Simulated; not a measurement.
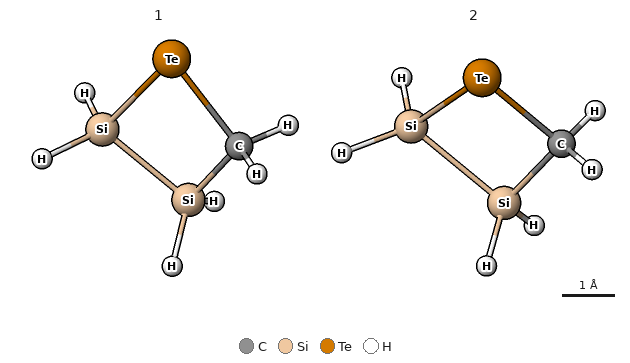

Two geometries of CH6Si2Te (coarse preliminary run), drawn at one scale. One is the start of a relaxation, the other its converged end. The picture is a ball-and-stick view, seen at a tilt.

The calculation used RKS PBE-D4/def2-SVP. (force threshold 0.03 eV/Å; at most 200 steps)

### Which geometry has the lower energy?

Structure 2 is the relaxed one. The start comes from a force field. The largest move after the best rigid fit is that of the Te atom, 0.53 Å. Largest moves by element: Te 0.53 Å, H 0.48 Å, C 0.15 Å, Si 0.15 Å. Some distances before and after: Si–Si 2.177 → 2.351 Å, Si–Te 2.439 → 2.550 Å, C–Si 1.821 → 1.912 Å, H–Si 1.435 → 1.510 Å. Among the angles between lasting bonds that change: Si–Si–H 110.8° → 120.5°, H–Si–H 116.9° → 108.4°, Si–Si–Te 88.6° → 80.5°. Among other motions, torsion angles change about C–Si by about 25°, Si–Si by about 20°. The energy falls by 65.7 kJ/mol in 15 accepted moves (17 points after the start). Largest force component: 2.7 eV/Å at the start, 0.0086 eV/Å at the end. The line search rejected the trial steps at points 9, 16 of the run, counted from 0. The forces were under the threshold at step 5 (counted from 0), but the run went on from there.

Cost: a run of the calculation behind this (10 atoms in its input) took 19 s on 4 threads of Arm Neoverse V2. The command was `dft run in.yaml --threads 4 --pin off --events-out ev --progress --plain --max-ram 10444MiB`. The host was shared, and the program was a development build.
